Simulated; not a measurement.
# Charge states of H_i in SiO₂

An H interstitial, placed behind an O atom, on its antibonding side (H_i) in SiO₂ (P4₂/mnm), in a supercell of 96 atoms. The total energies were computed with r²SCAN. Formation energies are given with chemical potentials of the pure elements. The solid line is the lowest formation energy, dotted lines continue each charge state, and the slope is the charge.

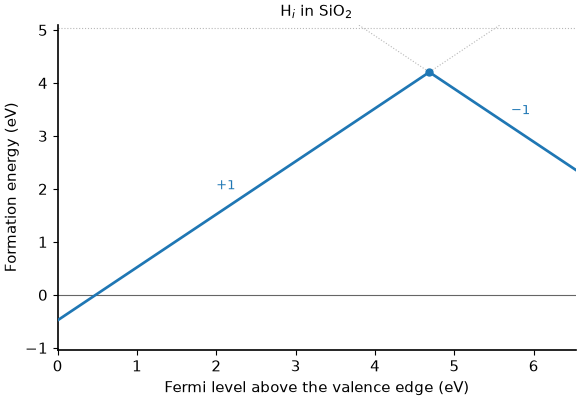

As the Fermi level rises through the gap, the lowest state goes +1 → −1. The transition level is ε(+1/−1) = 4.68 eV, counted from the valence edge. 0 is never the lowest state: the defect goes from +1 straight to −1, which is called negative-U behaviour. The formation energy is negative below about 0.5 eV; the crystal would take up the defect until the Fermi level leaves that range.

| charge state | formation energy at the valence edge (eV) | at the conduction edge (eV) |
| --- | --- | --- |
| +1 | −0.48 | 6.05 |
| 0 | 5.03 | 5.03 |
| −1 | 8.89 | 2.36 |

Charge states from +1 to −1 were run. Only this site was run; in some charge states another one may be lower. Charged states carry corrections for the periodic images and the potential's zero, of up to 0.23 eV. The gap is 6.53 eV in r²SCAN, as a rule still less than the measured one. H is taken from the pure element. If one of its compounds is more stable under these conditions, the defect costs more, by the same amount in every charge state.

Wall times in the study that this comes from, which may hold more runs than are used here, all on 8 threads of Arm Neoverse V2, shared host:

| run | level | formula | atoms | charge | k-mesh | cutoff | runs | wall time |
| --- | --- | --- | --- | --- | --- | --- | --- | --- |
| cell relaxation | r2SCAN | SiO2 | 6 | 0 | 7×7×10 | 500 eV | 1 | 9.3 s |
| SCF | r2SCAN | SiO2 | 6 | 0 | 7×7×10 | 500 eV | 1 | 1.5 s |
| SCF | r2SCAN | SiO2 | 96 | 0 | 1×1×1 | 500 eV | 1 | 9 s |
| relaxation of atoms | r2SCAN | SiO2 | 96 | 0 | 1×1×1 | 500 eV | 2 | 27 to 78 s each |
| relaxation of atoms | r2SCAN | Si32HO64 | 97 | -1 to +1 | 1×1×1 | 500 eV | 2 | 2.4 to 5.8 min each |
| relaxation of atoms | r2SCAN, spin-polarised | Si32HO64 | 97 | 0 | 1×1×1 | 500 eV | 1 | 11 min |
| relaxation of atoms | r2SCAN | SiO2 | 48 | 0 | 1×1×2 | 500 eV | 1 | 12 s |
| SCF and bands | r2SCAN | SiO2 | 6 | 0 | 7×7×10 | 500 eV | 2 | 2.4 to 2.5 s each |
| SCF, from a saved state | r2SCAN | Si32HO64 | 97 | -1 to +1 | 2×2×2 | 500 eV | 2 | 82 to 86 s each |
| SCF, from a saved state | r2SCAN, spin-polarised | Si32HO64 | 97 | 0 | 2×2×2 | 500 eV | 2 | 3.3 to 3.7 min each |
| SCF and fields at the nuclei, from a saved state | r2SCAN, spin-polarised | Si32HO64 | 97 | 0 | 2×2×2 | 500 eV | 1 | 3.3 min |
| SCF | r2SCAN | SiO2 | 48 | 0 | 2×2×4 | 500 eV | 1 | 19 s |
| place-levels (post-processing) | r2SCAN | Si32HO64 | 97 | 0 | – | – | 1 | 0.38 s |

Each time is that of one step. Some steps read the files of earlier runs, which need not all be listed here.
